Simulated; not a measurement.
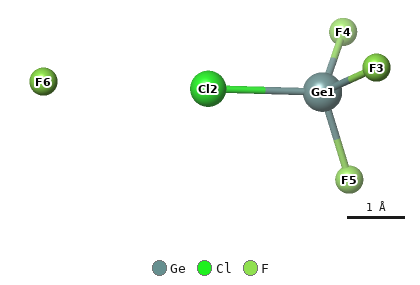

**Figure 1.** The input geometry (ball-and-stick view, seen at a tilt; atoms are numbered from 1 in the order of the input). Sticks mark near contacts. Bond lengths as drawn: Cl–Ge 2.10 Å and F–Ge 1.71 Å.

# GeClF4: nudged elastic band

The run: nudged elastic band of GeClF4, multiplicity 2. Method and program: UKS PBE0-D4/def2-SVP.

It belongs to a series of runs on one base structure; here: band between the two ends. Figures and captions count atoms from 1; the log counts them from 0 in places.

The program's output
```
Engine: dft, aarch64-unknown-linux-gnu
Functional definition: PBE0
  parameter a = 0.25
  parameter kappa = 0.804
  parameter beta = 0.06672455060314922
  exchange = (1 - a)*pbe_x(kappa = kappa, mu = beta*pi^2/3) + a*exact_x
  correlation = pbe_c(beta = beta)
1056 factors; integrals over basis functions are off by at most 3.2e-4 eV
mean field evaluation 1: about -79851.0967 eV, gradient 5.3e1 eV
mean field evaluation 2: about -79480.6721 eV, gradient 1.4e2 eV
mean field evaluation 4: about -79855.2622 eV, gradient 3.9e1 eV
mean field evaluation 8: about -79864.7156 eV, gradient 2.7e1 eV
mean field evaluation 16: about -79867.9184 eV, gradient 2.2e-5 eV
mean field evaluation 32: about -79867.9184 eV, gradient 1.1e-1 eV
mean field evaluation 64: about -79867.8590 eV, gradient 4.3e0 eV
mean field -79867.91849451 eV, -2935.0918682537 hartree, gradient 5.4e-11 eV, S^2 0.751109; 3 other end points of the search recorded, 0 dependent functions left out
the calculation of the forces begins
reference -79867.91851423 eV, -2935.0918689785 hartree; 43, 42 occupied and 63, 64 virtual orbitals, 1056 factors
1058 factors; integrals over basis functions are off by at most 3.6e-4 eV
mean field evaluation 96: about -79868.0682 eV, gradient 1.1e-5 eV
mean field -79868.06820383 eV, -2935.0973699696 hartree, gradient 1.1e-5 eV, S^2 0.752230; 3 other end points of the search recorded, 0 dependent functions left out
[... from here on the field's lines of each further geometry are left out, up to the last ...]
NEB iter   1: max|band force component| = 3.898e0 eV/Å  barrier→ = 1.2179 eV  barrier← = 1.3836 eV  Δτ_max = 0.1979 Å  (1014 SCF iters)
NEB iter   2: max|band force component| = 3.325e0 eV/Å  barrier→ = 0.8329 eV  barrier← = 0.9986 eV  Δτ_max = 0.2000 Å  (343 SCF iters)
NEB iter   3: max|band force component| = 2.330e0 eV/Å  barrier→ = 0.5030 eV  barrier← = 0.6686 eV  Δτ_max = 0.1951 Å  (377 SCF iters)
NEB iter   4: max|band force component| = 1.053e0 eV/Å  barrier→ = 0.1877 eV  barrier← = 0.3534 eV  Δτ_max = 0.1369 Å  (371 SCF iters)
NEB iter   5: max|band force component| = 1.054e0 eV/Å  barrier→ = 0.0045 eV  barrier← = 0.1702 eV  Δτ_max = 0.0807 Å  (420 SCF iters)
NEB iter   6: max|band force component| = 1.980e-1 eV/Å  barrier→ = 0.0015 eV  barrier← = 0.1672 eV  CI = image 1  Δτ_max = 0.1300 Å  (380 SCF iters)
NEB iter   7: max|band force component| = 2.856e-1 eV/Å  barrier→ = 0.0018 eV  barrier← = 0.1675 eV  CI = image 1  Δτ_max = 0.0655 Å  (376 SCF iters)
NEB iter   8: max|band force component| = 1.713e-1 eV/Å  barrier→ = 0.0004 eV  barrier← = 0.1661 eV  CI = image 1  Δτ_max = 0.0262 Å  (515 SCF iters)
NEB iter   9: max|band force component| = 6.047e-2 eV/Å  barrier→ = 0.0002 eV  barrier← = 0.1658 eV  CI = image 1  Δτ_max = 0.0166 Å  (474 SCF iters)
the calculation of the forces begins
reference -79868.04133401 eV, -2935.0963825220 hartree; 43, 42 occupied and 63, 64 virtual orbitals, 1056 factors
1056 factors; integrals over basis functions are off by at most 3.3e-4 eV
mean field evaluation 1120: about -79867.9162 eV, gradient 2.3e-5 eV
mean field evaluation 1152: about -79867.9174 eV, gradient 6.8e-3 eV
mean field -79867.91799139 eV, -2935.0918497643 hartree, gradient 1.8e-9 eV, S^2 0.751108; 5 other end points of the search recorded, 0 dependent functions left out
the calculation of the forces begins
reference -79867.91801097 eV, -2935.0918504840 hartree; 43, 42 occupied and 63, 64 virtual orbitals, 1056 factors
NEB iter  10: max|band force component| = 5.024e-3 eV/Å  barrier→ = 0.0002 eV  barrier← = 0.1659 eV  CI = image 1  Δτ_max = 0.0000 Å  (1139 SCF iters)
```

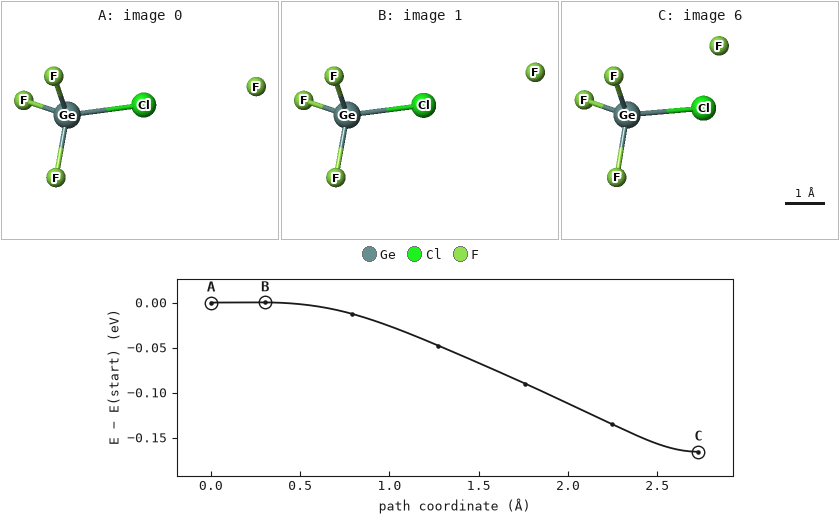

**Figure 2.** Images of the last band (counted from 0; ball-and-stick, seen at a tilt) above the energy along the path; the line is a cubic interpolation that uses the forces. The highest image is number 1, 0.000 eV above the start and 0.166 eV above the end (the climbing image); the end lies 0.166 eV below the start. The path is 2.73 Å long. The band converged in 10 iterations.

```
Total energy: -79868.02812688 eV, -2935.0958971692 hartree
Atom 0 at    -0.036008    -0.000000    -0.043085 Å, force     0.004513     0.000000    -0.001679 eV/Å
Atom 1 at    -0.238515    -0.000000     2.043645 Å, force    -0.001247     0.000000     0.003322 eV/Å
Atom 2 at     1.605136    -0.000000    -0.504864 Å, force    -0.000261    -0.000000     0.000434 eV/Å
Atom 3 at    -0.765805     1.375830    -0.736356 Å, force    -0.001605    -0.000407    -0.000642 eV/Å
Atom 4 at    -0.765805    -1.375830    -0.736356 Å, force    -0.001605     0.000407    -0.000642 eV/Å
Atom 5 at     0.202596     0.000000     5.038815 Å, force     0.000205    -0.000000    -0.000794 eV/Å
Dipole moment:    -0.026417     0.000000     0.266094 e Å
this run last wrote the band of iteration 10 to [file]
```

The last band as extended XYZ (Å, eV, eV/Å)
```
6
Properties=species:S:1:pos:R:3:forces:R:3 image=0 energy=-79868.02829
Ge   -0.0077    0.0000   -0.0546    0.0094   0.0000  -0.0083
Cl   -0.0467    0.0000    2.0414   -0.0054   0.0000  -0.0036
F     1.5931    0.0000   -0.6416   -0.0027   0.0000  -0.0001
F    -0.7877    1.3760   -0.6917   -0.0005  -0.0095   0.0069
F    -0.7877   -1.3760   -0.6917   -0.0005   0.0095   0.0069
F     0.0384    0.0000    5.1000   -0.0003   0.0000  -0.0017
6
Properties=species:S:1:pos:R:3:forces:R:3 image=1 energy=-79868.02811
Ge   -0.0360    0.0000   -0.0431    0.0045   0.0000  -0.0017
Cl   -0.2385    0.0000    2.0436   -0.0012   0.0000   0.0033
F     1.6051    0.0000   -0.5049   -0.0003   0.0000   0.0004
F    -0.7658    1.3758   -0.7364   -0.0016  -0.0004  -0.0006
F    -0.7658   -1.3758   -0.7364   -0.0016   0.0004  -0.0006
F     0.2026    0.0000    5.0388    0.0002   0.0000  -0.0008
6
Properties=species:S:1:pos:R:3:forces:R:3 image=2 energy=-79868.04068
Ge   -0.0623    0.0000    0.0234   -0.0066   0.0000   0.0046
Cl   -0.4415    0.0000    2.0916   -0.0196   0.0000   0.0055
F     1.6065    0.0000   -0.3191   -0.0027   0.0000   0.0274
F    -0.7448    1.3763   -0.7137    0.0066   0.0009   0.0010
F    -0.7448   -1.3763   -0.7137    0.0066  -0.0009   0.0010
F     0.3886    0.0000    4.6933    0.0158   0.0000  -0.0394
6
Properties=species:S:1:pos:R:3:forces:R:3 image=3 energy=-79868.07613
Ge   -0.0980    0.0000    0.0928   -0.0032   0.0000   0.0067
Cl   -0.6192    0.0000    2.1361   -0.0380   0.0000   0.0058
F     1.5881    0.0000   -0.1415    0.0011   0.0000   0.0362
F    -0.7368    1.3767   -0.6807    0.0082  -0.0001   0.0053
F    -0.7368   -1.3767   -0.6807    0.0082   0.0001   0.0053
F     0.6041    0.0000    4.3360    0.0236   0.0000  -0.0593
6
Properties=species:S:1:pos:R:3:forces:R:3 image=4 energy=-79868.11825
Ge   -0.1181    0.0000    0.1599    0.0012   0.0000   0.0133
Cl   -0.8284    0.0000    2.1492   -0.0382   0.0000   0.0001
F     1.5811    0.0000    0.0798   -0.0016   0.0000   0.0421
F    -0.6875    1.3779   -0.6632    0.0063  -0.0025   0.0034
F    -0.6875   -1.3779   -0.6632    0.0063   0.0025   0.0034
F     0.7420    0.0000    3.9994    0.0261   0.0000  -0.0623
6
Properties=species:S:1:pos:R:3:forces:R:3 image=5 energy=-79868.16319
Ge   -0.1282    0.0000    0.2340   -0.0030   0.0000   0.0145
Cl   -1.0231    0.0000    2.1505   -0.0348   0.0000   0.0012
F     1.5699    0.0000    0.3001   -0.0031   0.0000   0.0399
F    -0.6278    1.3777   -0.6333    0.0092  -0.0003   0.0065
F    -0.6278   -1.3777   -0.6333    0.0092   0.0003   0.0065
F     0.8385    0.0000    3.6439    0.0224   0.0000  -0.0687
6
Properties=species:S:1:pos:R:3:forces:R:3 image=6 energy=-79868.19398
Ge   -0.1213    0.0000    0.3182    0.0081   0.0000   0.0053
Cl   -1.2046    0.0000    2.1415   -0.0012   0.0000  -0.0016
F     1.5667    0.0000    0.4950   -0.0010   0.0000   0.0014
F    -0.5525    1.3821   -0.5784   -0.0040  -0.0003  -0.0042
F    -0.5525   -1.3821   -0.5784   -0.0040   0.0003  -0.0042
F     0.8659    0.0000    3.2640    0.0021   0.0000   0.0033
```

This output came from the following input.

Input file
```yaml
crystal:
  periodic: [false, false, false]
  atoms:
    - { symbol: Ge, position_ang: [-0.007747, 0.0, -0.054639] }
    - { symbol: Cl, position_ang: [-0.04668, 0.0, 2.041427] }
    - { symbol: F, position_ang: [1.593103, 0.0, -0.641593] }
    - { symbol: F, position_ang: [-0.787734, 1.37599, -0.691675] }
    - { symbol: F, position_ang: [-0.787734, -1.37599, -0.691675] }
    - { symbol: F, position_ang: [0.038391, 0.0, 5.099954] }
magnetization:
  spin_polarized: true
  initial_magnetization: 1
basis:
  gaussian: { orbitals: def2-SVP }
hamiltonian:
  xc: pbe0
  dispersion: d4
neb:
  order_check: false
  images: 5
  f_tol: 0.03
  max_iterations: 60
  final_atoms:
    - { symbol: Ge, position_ang: [-0.12125861, -3.0e-08, 0.31819275] }
    - { symbol: Cl, position_ang: [-1.2046339, 1.1e-07, 2.14145635] }
    - { symbol: F, position_ang: [1.56669343, -5.0e-08, 0.49495843] }
    - { symbol: F, position_ang: [-0.55254481, 1.38209192, -0.57838399] }
    - { symbol: F, position_ang: [-0.55254485, -1.38209208, -0.5783848] }
    - { symbol: F, position_ang: [0.86588776, 1.5e-07, 3.26396027] }
  initial_path:
    images:
      - { positions_ang: [[-0.007747, 0.0, -0.054639], [-0.04668, 0.0, 2.041427], [1.593103, 0.0, -0.641593], [-0.787734, 1.37599, -0.691675], [-0.787734, -1.37599, -0.691675], [0.038391, 0.0, 5.099954]] }
      - { positions_ang: [[-0.00476043, 0.0, -0.03642589], [-0.03189946, 0.0, 2.18428392], [1.59080711, 0.0, -0.61343584], [-0.78825008, 1.37429333, -0.64796225], [-0.78825008, -1.37429333, -0.64796225], [0.02395193, 0.0, 4.8233013]] }
      - { positions_ang: [[-0.00177386, 0.0, -0.01821279], [-0.01711891, 0.0, 2.32714085], [1.58851121, 0.0, -0.58527868], [-0.78876615, 1.37259667, -0.60424949], [-0.78876615, -1.37259667, -0.60424949], [0.00951286, 0.0, 4.54664861]] }
      - { positions_ang: [[0.00121271, 0.0, 3.2e-07], [-0.00233837, 0.0, 2.46999777], [1.58621532, 0.0, -0.55712152], [-0.78928223, 1.3709, -0.56053674], [-0.78928223, -1.3709, -0.56053674], [-0.0049262, 0.0, 4.26999591]] }
      - { positions_ang: [[-0.03961106, -1.0e-08, 0.10606446], [-0.40310355, 4.0e-08, 2.36048396], [1.57970802, -2.0e-08, -0.2064282], [-0.71036976, 1.37463064, -0.56648582], [-0.71036977, -1.37463069, -0.5664861], [0.28534512, 5.0e-08, 3.93465069]] }
      - { positions_ang: [[-0.08043484, -2.0e-08, 0.21212861], [-0.80386873, 7.0e-08, 2.25097015], [1.57320072, -4.0e-08, 0.14426511], [-0.63145729, 1.37836128, -0.57243491], [-0.63145731, -1.37836139, -0.57243545], [0.57561644, 1.0e-07, 3.59930548]] }
      - { positions_ang: [[-0.12125861, -3.0e-08, 0.31819275], [-1.2046339, 1.1e-07, 2.14145635], [1.56669343, -5.0e-08, 0.49495843], [-0.55254481, 1.38209192, -0.57838399], [-0.55254485, -1.38209208, -0.5783848], [0.86588776, 1.5e-07, 3.26396027]] }
```

Run as:
```bash
dft run input.yaml --threads 4 --pin off --max-ram 5120MiB --backend cpu --events-out ev --progress --plain --runs-dir out
```

Summary

| quantity | value |
| --- | --- |
| outcome | converged |
| highest image above the start | 0.000 eV |
| highest image above the end | 0.166 eV |
| hardware | 4 threads of Arm Neoverse V2, 24 GiB of memory available, shared host |
| wall time | 5 min (CPU time 19 min) |
| peak memory | 0.61 GiB |

Remarks

Whether the highest image is a saddle point, and of what order, was not checked.
